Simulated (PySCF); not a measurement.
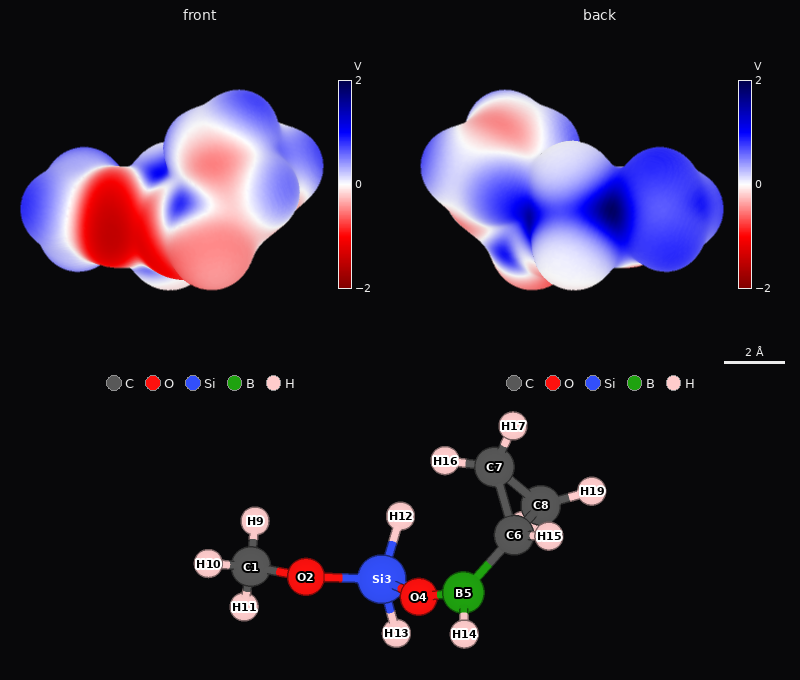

C$_{4}$H$_{11}$BO$_{2}$Si (SMILES CO[SiH2]OBC1CC1). The electrostatic potential painted on the density surface at 0.002 e/bohr³, seen from the front and from behind; the colour scale runs from red (negative) to blue (positive). The bare structure is drawn below in the same view.

Geometry: GFN2-xTB.

Method: PySCF 2.14.0, PBE0/pcSseg-1, SCF density, gas phase, non-relativistic.

The calculation's input:

```
{"job": {"kind": "nmr", "xc": "PBE0", "basis": "pcSseg-1"}, "charge": 0, "multiplicity": 1}
C      3.661847     0.415201     0.211167
O      2.406689     0.075020    -0.282417
Si     1.192727    -0.656912     0.494710
O      0.095836    -0.819651    -0.658149
B     -1.093809    -0.771887    -1.226638
C     -2.319576    -0.084352    -0.538617
C     -2.118750     1.150462     0.316633
C     -2.481903    -0.131666     0.967548
H      3.579519     1.028922     1.111989
H      4.190218     0.977894    -0.559595
H      4.235501    -0.481828     0.458439
H      0.768627     0.163021     1.636969
H      1.515972    -2.020019     0.919682
H     -1.214324    -1.274577    -2.288349
H     -3.255234    -0.099888    -1.086767
H     -1.107768     1.511765     0.428260
H     -2.861910     1.932007     0.257195
H     -1.722755    -0.654566     1.529380
H     -3.480710    -0.249696     1.361753
```

Run with:

```sh
OMP_NUM_THREADS=1 python probes_run.py task.json out
```

Q: Describe the electrostatic potential map.

A: The most negative region (about −1.4 V) lies over O2, the most positive (about +1.7 V) over Si3. O2 is a likely acceptor of a hydrogen bond.

Q: What dipole moment does the calculation give?

A: Its dipole moment is 2.07 D.

Time and hardware: the PBE0/pcSseg-1 NMR shielding run behind this (19 atoms in its input) took 76 s of wall time on one thread of Arm Neoverse N1, with a peak memory of 0.91 GiB. The host was shared, so the time is rough.
